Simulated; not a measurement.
## Quasiparticle gap of MoSSe/MoSSe (bilayer of trigonal-prismatic sheets)

How far does one-shot GW move the PBE gap of MoSSe/MoSSe (bilayer of trigonal-prismatic sheets)?

Calculated with an electronic-structure code; PBE, then G0W0 on it, plane waves, PAW.

## 1. Starting point

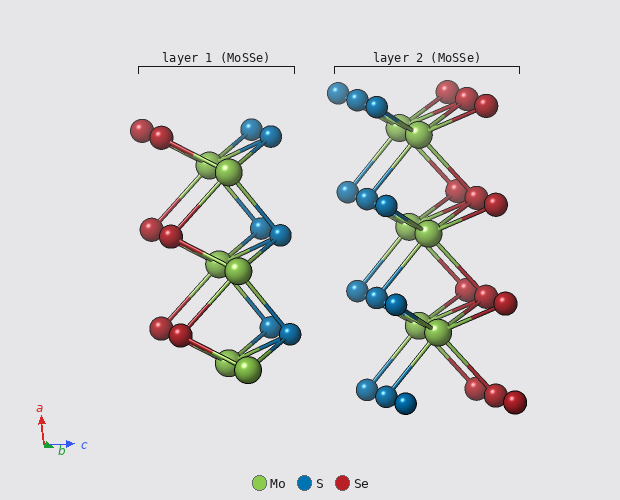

The starting structure, seen from the side, with the c axis across the page (molybdenum green, sulfur blue, selenium red). 3×2×1 cells are drawn. Bonds to atoms that aren't drawn are left out. Some periodic images of atoms are drawn too.

The cell holds 6 atoms: 2 Mo, 2 S and 2 Se. Cell: a = 3.217 Å, b = 3.217 Å, c = 41.900 Å, α = 90.0°, β = 90.0°, γ = 120.0°. Regions: layer 1 (MoSSe), 3 atoms (1 Mo, 1 S and 1 Se); layer 2 (MoSSe), 3 atoms (1 Mo, 1 S and 1 Se). Vacuum lies along c.

The structure was relaxed with PBE-D3(BJ). The runs that relaxed it are not among those shown. The Coulomb interaction is cut off across the vacuum.

## 2. The PBE band structure

Levels along a band path, at the cheap level, show where the edges lie and whether the meshes to come will hold them.

This step: DFT, PBE, plane waves, PAW; PAW set soft_1.

File input.yaml:

```yaml
crystal:
  lattice:
    - [3.216814335, 0.0, 0.0]
    - [-1.6084071675, 2.7858429333, 0.0]
    - [0.0, 0.0, 41.9]
  atoms:
    - { symbol: Mo, position: [0.3333333333, 0.6666666667, 0.4295012401] }
    - { symbol: S, position: [0.6666666667, 0.3333333333, 0.4660014567] }
    - { symbol: Se, position: [0.6666666667, 0.3333333333, 0.388706206] }
    - { symbol: Mo, position: [0.6666666667, 0.3333333333, 0.5705244243] }
    - { symbol: S, position: [0.0, 0.0, 0.5339944824] }
    - { symbol: Se, position: [0.0, 0.0, 0.611293794] }
  periodic: [true, true, false]
kpoints:
  mp_grid: { grid: [9, 9, 1] }
  band_path:
    path:
      - [0, 0, 0]
      - [0.5, 0, 0]
      - [0.3333333333333, 0.3333333333333, 0]
      - [0, 0, 0]
    npoints: 10
hamiltonian:
  xc: pbe
  pseudopotentials: { kind: paw, paw: { folder: soft_1 } }
scf:
  occupations: { method: fermi_dirac, width: 0.02 }
  n_extra_bands: 6
output:
  eigenvalues: true
  write_density: true
  write_potential: true
  elf: true
  volumetric_format: npy
```

Run with:

```sh
> dft run input.yaml --threads 4 --pin off --max-ram 17510MiB --backend cpu --events-out ev --progress --plain --runs-dir out
```

Numbers of over 12 decimals in the logs are rounded to 6 here.

Log:

```text
scf.n_extra_bands = 6 over 36 filled bands (N_el = 72.0): the run solves 42 bands
Engine: dft, x86_64-unknown-linux-gnu
Pseudopotentials: kind: paw
Pseudopotential: Mo, paw, valence charge 14, recommended cutoff 420 eV (normal), soft_1/Mo.paw
Pseudopotential: S, paw, valence charge 6, recommended cutoff 420 eV (normal), soft_1/S.paw
Pseudopotential: Se, paw, valence charge 16, recommended cutoff 420 eV (normal), soft_1/Se.paw
Functional definition: PBE
  parameter kappa = 0.804
  parameter beta = 0.066725
  exchange = pbe_x(kappa = kappa, mu = beta*pi^2/3)
  correlation = pbe_c(beta = beta)
Crystal: 6 atoms, lattice volume = 375.489 Å³
Basis set: ecut = 420 eV, 7461 PW (Γ)
Bands: 42, of which v1, the nominal top of the filled ones, is band 36 counted from 1 (35 counted from 0)
Symmetry: 6 space group operations
Space group: P3m1 (ITA 156), of the structure as read, at distance tolerance 7.2e-5 Å
k-points: 12 of 81 (time reversal used)
Non-local potential: Mo, projectors of the file, l = 0: 3, l = 1: 2, l = 2: 2, l = 3: 1
Non-local potential: S, projectors of the file, l = 0: 2, l = 1: 2, l = 2: 1
Non-local potential: Se, projectors of the file, l = 0: 2, l = 1: 2, l = 2: 3, l = 3: 1
PAW form: soft (Blöchl's): semilocal exchange-correlation on the pseudo side does not see the compensation charge
PAW one-centre angular grid: Mo, 590 points (default); XC on 64 Gauss nodes
PAW one-centre angular grid: S, 110 points (default); XC on 64 Gauss nodes
PAW one-centre angular grid: Se, 590 points (default); XC on 64 Gauss nodes
Initial density: superposition of atomic densities (neutral atoms: chi_scale 0, normalization atom)
Initial wavefunctions: pseudopotential atomic-orbital guess
Functional: x = pbe(κ = 0.804, μ = 0.219515), c = pbe(β = 0.066725)
SCF iter   1: F=—  HF=-22661.415648 eV  |F-HF|=—  |Δ(HF+E_count)|=         —  Δρ=4.31e-2  dr2=1.09e1  ethr=3.10e-3  ⟨swp⟩=16.8  Hψ=3322  notcnv=0
preconditioner: auto → Resta (q_TF=auto, 2.072 Å⁻¹)  ε∞=2.9  [insulator: Δε(μ)=1.163 eV  Ē_g=8.350 eV  σ=0.020 eV  W_gap=1.00  n_scr=26 (ndim 8)  ℏωp=11.5 eV  f_vac=0.686  D(μ)=0.00/eV (n_scr^D=0)  ε∞_Penn≈2.9  vacuum switching on, ρ_ref=5.1e-3 e/Å³]
SCF iter   2: F=—  HF=-22660.067595 eV  |F-HF|=—  |Δ(HF+E_count)|=    1.35e0  Δρ=2.62e-2  dr2=8.19e0  ethr=3.10e-3  ⟨swp⟩=4.6  Hψ=1396  notcnv=0  defer=20
preconditioner: auto → LDOS  [insulator: Δε(μ)=0.150 eV  Ē_g=7.324 eV  σ=0.020 eV  W_gap=0.95  n_scr=26 (ndim 8)  ℏωp=11.5 eV  f_vac=0.686  D(μ)=0.08/eV (n_scr^D=2)  ε∞_Penn≈3.5  β→1.0]
SCF iter   3: F=—  HF=-22659.389264 eV  |F-HF|=—  |Δ(HF+E_count)|=   6.78e-1  Δρ=1.33e-2  dr2=2.86e0  ethr=3.10e-3  ⟨swp⟩=4.8  Hψ=1153  notcnv=0  defer=13
SCF iter   4: F=—  HF=-22659.086518 eV  |F-HF|=—  |Δ(HF+E_count)|=   3.03e-1  Δρ=6.06e-3  dr2=1.17e0  ethr=3.10e-3  ⟨swp⟩=3.0  Hψ=761  notcnv=0  defer=19
SCF iter   5: F=—  HF=-22658.998811 eV  |F-HF|=—  |Δ(HF+E_count)|=   8.77e-2  Δρ=3.34e-3  dr2=1.82e-1  ethr=1.62e-3  ⟨swp⟩=3.8  Hψ=907  notcnv=0  defer=19
SCF iter   6: F=—  HF=-22658.989105 eV  |F-HF|=—  |Δ(HF+E_count)|=   9.71e-3  Δρ=1.31e-3  dr2=3.27e-2  ethr=2.53e-4  ⟨swp⟩=2.9  Hψ=786  notcnv=0  defer=19
SCF iter   7: F=—  HF=-22658.987140 eV  |F-HF|=—  |Δ(HF+E_count)|=   1.96e-3  Δρ=3.99e-4  dr2=2.68e-3  ethr=4.54e-5  ⟨swp⟩=3.3  Hψ=830  notcnv=0  defer=19
SCF iter   8: F=—  HF=-22658.987043 eV  |F-HF|=—  |Δ(HF+E_count)|=   9.75e-5  Δρ=2.43e-4  dr2=2.35e-4  ethr=3.72e-6  ⟨swp⟩=3.1  Hψ=939  notcnv=0  defer=19
SCF iter   9: F=—  HF=-22658.987046 eV  |F-HF|=—  |Δ(HF+E_count)|=   3.38e-6  Δρ=1.16e-4  dr2=1.07e-4  ethr=3.27e-7  ⟨swp⟩=3.3  Hψ=1000  notcnv=0  defer=19
SCF iter  10: F=—  HF=-22658.987039 eV  |F-HF|=—  |Δ(HF+E_count)|=   7.12e-6  Δρ=4.93e-5  dr2=9.86e-6  ethr=1.49e-7  ⟨swp⟩=3.1  Hψ=756  notcnv=0  defer=17
SCF iter  11: F=—  HF=-22658.987047 eV  |F-HF|=—  |Δ(HF+E_count)|=   8.48e-6  Δρ=1.77e-5  dr2=9.96e-7  ethr=1.37e-8  ⟨swp⟩=2.9  Hψ=907  notcnv=0  defer=17
SCF iter  12: F=—  HF=-22658.987048 eV  |F-HF|=—  |Δ(HF+E_count)|=   2.83e-7  Δρ=6.90e-6  dr2=3.19e-7  ethr=1.38e-9  ⟨swp⟩=3.5  Hψ=1153  notcnv=0  defer=17
SCF iter  13: F=-22658.987048 eV  HF=-22658.987048 eV  |F-HF|=5.59e-8  |Δ(HF+E_count)|=   4.45e-8  Δρ=3.20e-6  dr2=7.31e-8  ethr=1.39e-10  ⟨swp⟩=13.7  Hψ=2243  notcnv=0
SCF 1 converged in 13 iterations: F = -22658.987048 eV  dr2 = 7.31e-8
  greatest PAW one-centre occupation: 1.000 electrons in one spin orbital (limit 2), on the Se atom at site 5 (counted from 0), in its partial waves of l = 2
NSCF: frozen V_eff on 31 k-points
WARN: The output density's exchange-correlation potential varies sharply where the density is thin. Do not read a vacuum level from v_tot or v_xc, or from such a field of the output density. On a cell that repeats whose density bears no net charge and no dipole along the vacuum's axis use v_es (v_loc + v_h of the components); under efield.dipole_correction with no amplitude use v_es + v_field, which holds any externa [...]
SCF converged after 13 iterations
Free energy (F): -22658.987048 eV
Harris-Foulkes:  -22658.987048 eV  (|F-HF|=5.59e-8)
Internal energy: -22658.987048 eV  (E = F + TS)
E sigma→0 (E₀):  -22658.987048 eV
Fermi energy:    -4.068515 eV
--- Per-component energies (eV) ---
  E_band       = -2166.789043
  E_kinetic    = 1279.733924
  E_local      = -335611.614710  (includes V_loc(G=0)·N_el)
  E_nonlocal   = -343.113308
  E_hartree    = 167005.053903
  E_xc         = -702.077836
  E_vxc        = -787.853135  (∫ρ·V_xc dr)
  E_paw        = -11900.406423  (= ΣΔE_a)
  E_vpaw       = -714.005852  (= ΣTr[D̂ρ^β])
  E_aug_tail   = -0.000640  (compensation charges beyond the density's cutoff)
  E_ewald      = 157613.438043
  E_smearing   = -0.000000  (= −TS)
  E_closure    = 0.000000  (closes the sum)
  Σ components = -22658.987048   (vs F -22658.987048, Δ=0.00e0)
--- Band table (eV; the first three rows and the last of 12) ---
  k-point 0: bands = [... 32 lower, -6.3436, -6.3436, -5.6480, -4.4853, -2.4625, -2.4625, -2.2991, -2.2991, ... 2 higher]
  k-point 1: bands = [... 32 lower, -6.3807, -6.2601, -5.6574, -4.8196, -2.7510, -2.6733, -2.5769, -2.4471, ... 2 higher]
  k-point 2: bands = [... 32 lower, -6.6666, -6.4761, -5.9157, -5.6167, -3.3936, -3.1625, -2.8538, -2.6752, ... 2 higher]
  k-point 11: bands = [... 32 lower, -7.4746, -7.2850, -5.2901, -5.1937, -3.6187, -3.5316, -2.5088, -2.4665, ... 2 higher]
```

It took 19 s on 4 threads of Intel Xeon Platinum 8375C at 2.90GHz (Ice Lake), shared host; peak memory 0.87 GiB; 66 s of CPU time.

Numbers from this step:

```yaml
filled_bands: 36
gap: 0.8312 eV
valence_top_at: Γ
conduction_bottom_at: k = (0.167, 0.167, 0.000)
least_direct_gap: 1.575 eV
cell_height: 41.90 Å
thickness_between_outer_atoms: 9.326 Å
ionisation_potential_top_face: 4.439 eV
electron_affinity_top_face: 3.608 eV
```

The gap is indirect, with the least direct gap 0.74 eV higher.

The electronic bands at the labelled points (eV, zero at the top of the highest nominally filled band):

```csv
point,band 33,band 34,band 35,band 36,band 37,band 38,band 39,band 40
Γ,-1.86,-1.86,-1.16,0.00,2.02,2.02,2.19,2.19
M,-1.53,-1.49,-1.38,-1.32,1.38,1.47,1.76,1.89
K,-2.99,-2.80,-0.80,-0.71,0.87,0.95,1.98,2.02
Γ,-1.86,-1.86,-1.16,0.00,2.02,2.02,2.19,2.19
```

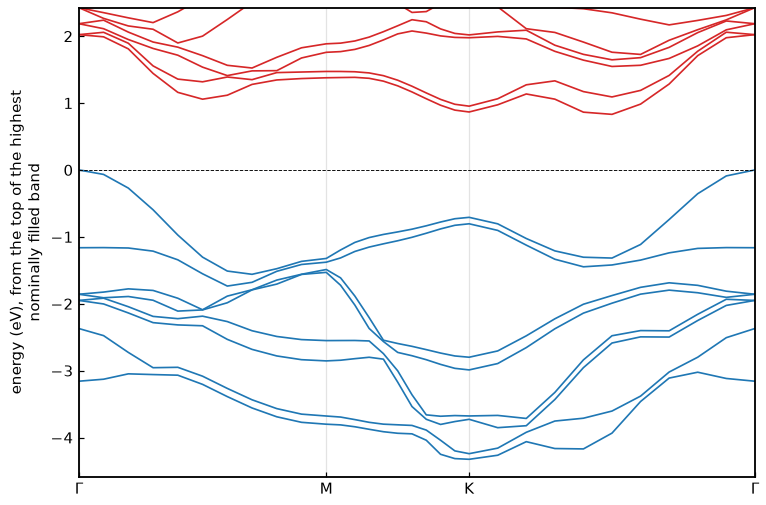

Electronic bands along the path; lines of filled and empty bands in two colours.

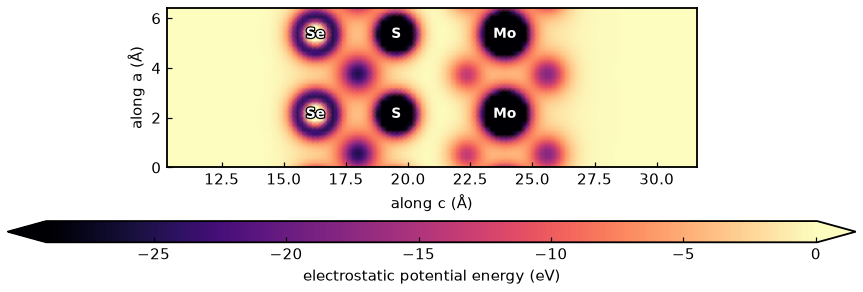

Electrostatic potential energy in the ca plane at fractional y = 0.333, with atoms of S and Se and Mo within 0.2 Å of it. With pseudopotentials it is smooth inside the atoms' cores, unlike the true potential. The far vacuum is left out of the map.

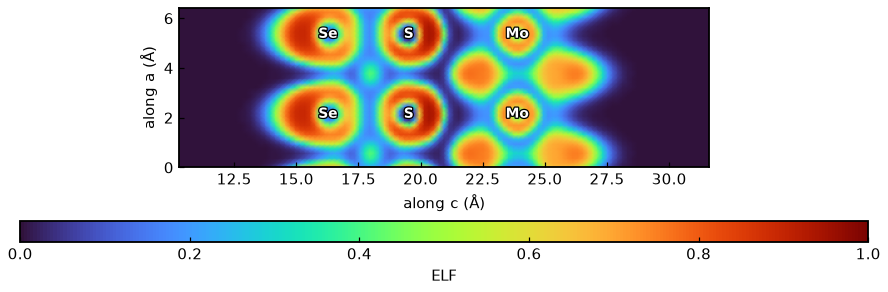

ELF in the ca plane at fractional y = 0.333, with atoms of S and Se and Mo within 0.2 Å of it. It is the smooth field of the valence electrons, not physical close to the nuclei. The far vacuum is left out of the map.

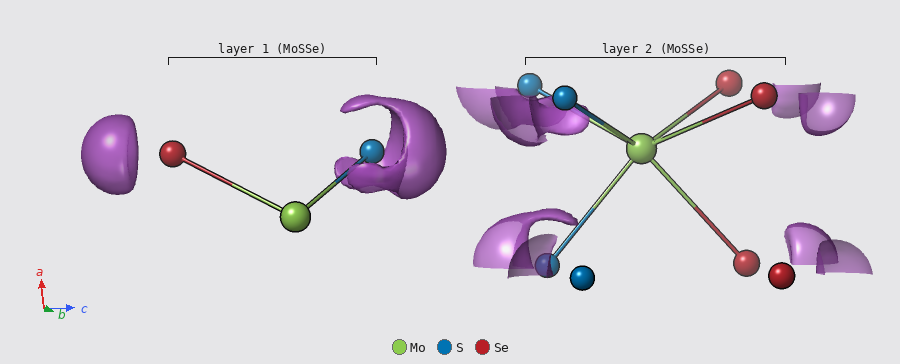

Surface of ELF = 0.85. Bonds to atoms that aren't drawn are left out.

## 3. The quasiparticle correction

G0W0 replaces the xc potential by the self-energy, built once from these orbitals. Only a window of levels is corrected, while the sums run over the empty bands that the input names. This step takes PAW set soft_1 files.

This step: G0W0 on PBE, plane waves, PAW; PAW set soft_1.

input.yaml, the sections that differ from step 2:

```yaml
kpoints:
  mp_grid: { grid: [6, 6, 1] }
scf:
  occupations: { method: fixed }
  convergence: { dr2_threshold: 1.0e-10 }
gw:
  n_empty_bands: 553
  ecut_chi: 75.0
  qp_bands: [v2, c2]
  qp_kpoints: band_edges
  screening: { model: contour_deformation }
# crystal, hamiltonian: as in step 2
# output: removed
```

Log:

```text
[...]
Crystal: 6 atoms, lattice volume = 375.489 Å³
Basis set: ecut = 420 eV, 7461 PW (Γ)
Bands: 44, of which v1, the nominal top of the filled ones, is band 36 counted from 1 (35 counted from 0)
Symmetry: 6 space group operations
[...]
k-points: 7 of 36 (time reversal used)
[...]
SCF iter   1: F=—  HF=-22661.407584 eV  |F-HF|=—  |Δ(HF+E_count)|=         —  Δρ=4.31e-2  dr2=1.09e1  ethr=3.10e-3  ⟨swp⟩=7.0  Hψ=1484  notcnv=0  defer=37
[...]
SCF iter  18: F=-22658.986133 eV  HF=-22658.986133 eV  |F-HF|=2.91e-11  |Δ(HF+E_count)|=  5.82e-11  Δρ=6.17e-8  dr2=3.43e-11  ethr=1.00e-12  ⟨swp⟩=2.6  Hψ=949  notcnv=0
SCF 1 converged in 18 iterations: F = -22658.986133 eV  dr2 = 3.43e-11
[...]
NSCF: frozen V_eff on 7 k-points
G₀W₀ screening: q 1/7
[... further progress lines ...]
SCF converged after 18 iterations
Free energy (F): -22658.986133 eV
[...]
Internal energy: -22658.986133 eV  (E = F + TS)
E sigma→0 (E₀):  -22658.986133 eV
Fermi energy:    -4.486327 eV
[...]
--- Band table (eV; the first three rows and the last of 7) ---
  k-point 0: bands = [... 32 lower, -6.3440, -6.3440, -5.6485, -4.4863, -2.4629, -2.4629, -2.2996, -2.2996, ... 4 higher]
  k-point 1: bands = [... 32 lower, -6.4763, -6.3161, -5.7320, -5.2059, -3.1532, -3.0136, -2.6809, -2.6370, ... 4 higher]
  k-point 2: bands = [... 32 lower, -6.3378, -6.2744, -6.2307, -6.0478, -3.2676, -3.1213, -3.0107, -2.9829, ... 4 higher]
  k-point 6: bands = [... 32 lower, -7.4745, -7.2857, -5.2887, -5.1931, -3.6187, -3.5324, -2.5085, -2.4667, ... 4 higher]
--- G₀W₀: contour deformation, 7 samples at zero and on the imaginary axis and 1 off it, 36 q-points, 553 empty bands' worth ---
  eigenvalues of the whole cell's RPA ε∞ on this k-mesh (on a slab, of 1 + 4πα/V) = 1.2528, 5.6063, 5.6063; static W/v taken at q = 0 is 0.337181
  gw.qp_kpoints: band_edges: 6 of 7 stored k-points solved, in 1 pass; an edge of the gap read off the rows below is read off those points alone
    valence top: of the k-points left out ik 3 came nearest to being solved in a further pass, in band 35 (counted from 1, as in the quasiparticle table): it holds the edge there only if its correction is more favourable than any solved in that band by at least 1.331 eV; those differ by 0.219 eV
    conduction bottom: of the k-points left out ik 3 came nearest to being solved in a further pass, in band 37 (counted from 1, as in the quasiparticle table): it holds the edge there only if its correction is more favourable than any solved in that band by at least 0.548 eV; those differ by 0.161 eV
    ik  band        ε_KS         Σx   Σc(E_QP)       V_xc       Z   E_QP_lin       E_QP  E_QP is
     0    35     -5.6485   -18.6642     1.0346   -17.6519  0.7157    -5.6261    -5.6261  root
     0    36     -4.4863   -19.3299     0.7745   -18.6183  0.7276    -4.4234    -4.4233  root
     0    37     -2.4629   -13.8705    -3.9789   -18.4607  0.7213    -1.8401    -1.8516  root
     0    38     -2.4629   -13.8705    -3.9789   -18.4607  0.7213    -1.8401    -1.8516  root
     1    35     -5.7320   -19.1335     1.1384   -18.0425  0.7156    -5.6847    -5.6846  root
     1    36     -5.2059   -19.1064     1.1169   -18.0159  0.7247    -5.1796    -5.1796  root
     1    37     -3.1532   -13.3456    -3.7328   -17.6004  0.7294    -2.6232    -2.6312  root
     1    38     -3.0136   -13.5353    -3.8079   -17.9091  0.7305    -2.4379    -2.4479  root
     2    35     -6.2307   -19.2884     1.7916   -17.3870  0.7234    -6.3408    -6.3405  root
     2    36     -6.0478   -18.7934     1.4471   -17.3211  0.7159    -6.0731    -6.0731  root
     2    37     -3.2676   -14.1406    -4.0013   -18.7327  0.7208    -2.6659    -2.6767  root
     2    38     -3.1213   -15.3427    -4.0011   -20.0058  0.7152    -2.4454    -2.4594  root
     4    35     -5.9055   -19.3810     1.4302   -17.9557  0.7179    -5.9006    -5.9006  root
     4    36     -5.8029   -19.4043     1.4505   -17.9550  0.7179    -5.8018    -5.8018  root
     4    37     -3.6536   -13.4757    -3.5851   -17.5775  0.7320    -3.1302    -3.1369  root
     4    38     -3.3934   -13.8243    -3.7340   -18.1330  0.7296    -2.8097    -2.8188  root
     5    35     -5.6918   -18.9875     1.0285   -17.9884  0.7216    -5.6624    -5.6624  root
     5    36     -5.5749   -19.0753     1.0286   -18.0824  0.7220    -5.5392    -5.5392  root
     5    37     -3.2679   -15.0537    -3.8971   -19.5718  0.7177    -2.6349    -2.6468  root
     5    38     -3.0876   -15.3160    -3.9801   -19.9424  0.7142    -2.4268    -2.4414  root
     6    35     -5.2887   -19.1005     0.5482   -18.6618  0.7224    -5.1795    -5.1792  root
     6    36     -5.1931   -19.1241     0.5439   -18.6933  0.7225    -5.0802    -5.0800  root
     6    37     -3.6187   -16.0216    -3.7545   -20.4543  0.7172    -2.9275    -2.9406  root
     6    38     -3.5324   -16.0296    -3.7498   -20.4578  0.7171    -2.8409    -2.8540  root
```

The job ended after 9.6 min (4 threads; peak memory 6.9 GiB; 34 min of CPU time).

This step gave:

| Item | Value |
| --- | --- |
| bands summed | 589 |
| plane waves in the screening matrix | 539 |
| q-points in the mesh | 36 |
| G0W0 gap on the mesh | 1.286 eV |
| k of the valence top | 0, 0, 0 |
| k of the conduction bottom | 0.1667, 0.1667, 0 |
| starting gap on the mesh | 0.8328 eV |
| Z at the valence top | 0.7276 |
| Z at the conduction bottom | 0.7320 |
| least direct G0W0 gap on the computed points | 2.139 eV |

The gap on the mesh goes from 0.83 eV to 1.29 eV, a correction of +0.45 eV. Between the two edge states, bare exchange in place of the xc potential would open the gap by 4.81 eV, and correlation takes back 4.36 eV.

[end of part 1 of 2]

[Paths, hosts, dates, memory and timing lines, banners, echoed tables and standing remarks are left out of the program output.]

[Logs are printed without paths, hosts, clocks, repeated set-up lines and the standing remarks that a program may print on its own settings, such as how far it seeks lower states.]

[Runs of the session that timed out or met a known fault of the program may be left out.]

[Cells called generated may have been cut or substituted from an entry of the Crystallography Open Database or the Materials Project.]

[Hosts, paths, dates, database ids (printed as entryN), source tags and the programs' standing remarks are cut or masked in the printed files.]
